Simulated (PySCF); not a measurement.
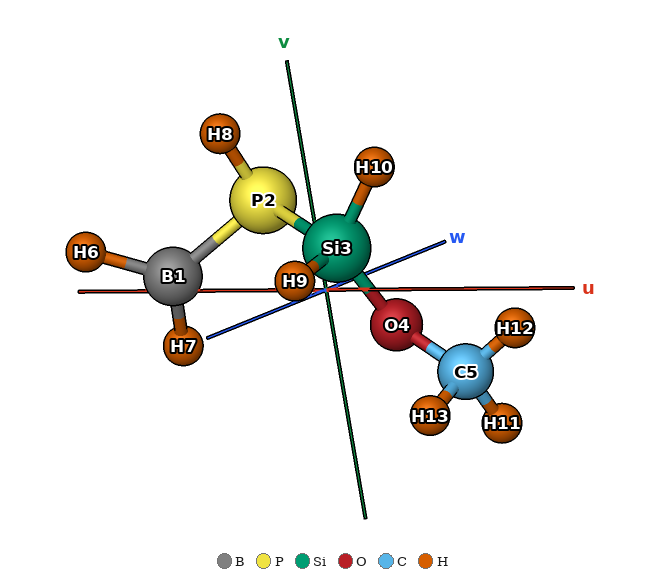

The lines u, v and w are the principal axes of the static dipole polarisability. Geometry: a distorted geometry made from a computed GFN2-xTB structure, not a minimum. Computed with CAM-B3LYP/def2-SVPD (PySCF 2.14.0).

**Along which axis is the molecule most polarisable, and along which least?**

Most along u (close to the long direction B1···C5), least along w.

**Give the three principal values.**

u 109.2, v 82.8, w 75.5 bohr³; mean 89.1, anisotropy 30.7 bohr³.

Time and hardware: the TDDFT CAM-B3LYP/def2-SVPD run behind this (13 atoms in its input) took 13 s of wall time on one thread (processor not recorded).
